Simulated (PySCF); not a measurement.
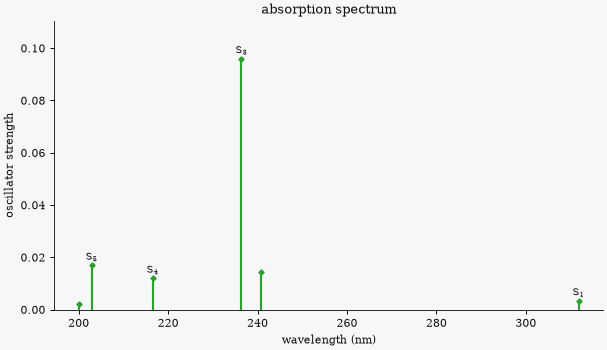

Vertical TDDFT excitations, PBE0/def2-SVPD in PySCF 2.14.0, at a GFN2-xTB geometry (no frequency check), gas phase. Only the first 6 singlet excitations are included.

### Whose absorption spectrum is this?
A. C₇H₈Se, SMILES C=CCc1ccc[se]1
B. C₃H₆B₂, SMILES BCBC#C
C. C₃H₇BF₃P, SMILES C=C[P@H+](C)[B-](F)(F)F

B. Its lowest singlet lies at 3.98 eV (f = 0.003) and the brightest of those computed is S3 at 5.24 eV (236 nm), f = 0.096, mainly HOMO−1 → LUMO (61 %).

Caveats: the tight-binding geometry is rougher than a DFT one and adds to the error; one conformer of a flexible molecule; core orbitals are frozen in the response.

Timing: 3 timed runs behind this (TDDFT PBE0/def2-SVPD; inputs of 11 to 16 atoms) took 7 s to 2.6 min of wall time each, on one thread of Intel Xeon 6975P-C (where recorded). Some hosts were shared with other jobs, which can slow a run.
